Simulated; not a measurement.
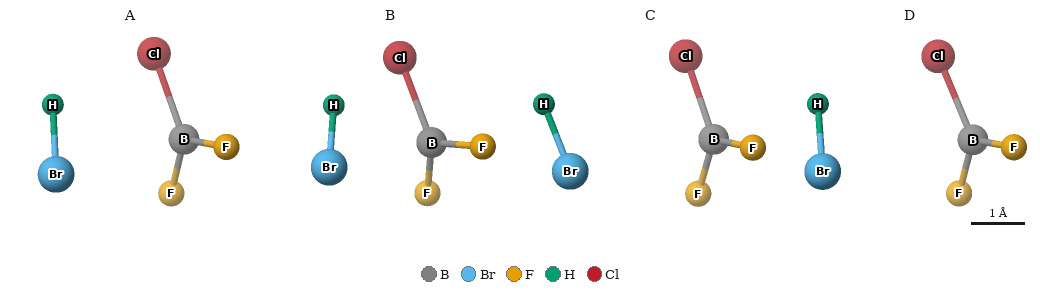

4 geometries from one relaxation of BHBrClF2 (started from a transition state, displaced along its imaginary mode), in shuffled order. A ball-and-stick model, seen at a tilt.

These are results of RKS PBE0-D4/def2-TZVP, not measurements. Settings: force threshold 0.005 eV/Å; at most 200 steps.

Question: Order the frames from highest to lowest energy.

Answer: B, A, D, C. They are steps 0, 3, 7, 19, at +17.3 kcal/mol, +2.62 kcal/mol, +0.40 kcal/mol relative to the last. After 17 accepted moves (19 points after the start) the energy has fallen by 17.3 kcal/mol. Largest force component: 2.9 eV/Å at the start, 0.0049 eV/Å at the end. The line search rejected the trial steps at points 11, 18 of the run, counted from 0. The atom that moves furthest after the best rigid fit is the H atom (1.10 Å). Largest moves by element: H 1.10 Å, Cl 0.58 Å, B 0.51 Å, Br 0.45 Å, F 0.23 Å. Some distances before and after: Cl–H 1.957 → 3.510 Å, B–Br 2.440 → 3.393 Å, Br–Cl 3.086 → 3.916 Å, Br–H 1.347 → 1.421 Å. Among the angles between lasting bonds that change: F–B–Cl 117.9° → 120.3°. Cost: 2.2 min on 4 threads of Intel Xeon @ 2.50GHz, with other jobs on the host.
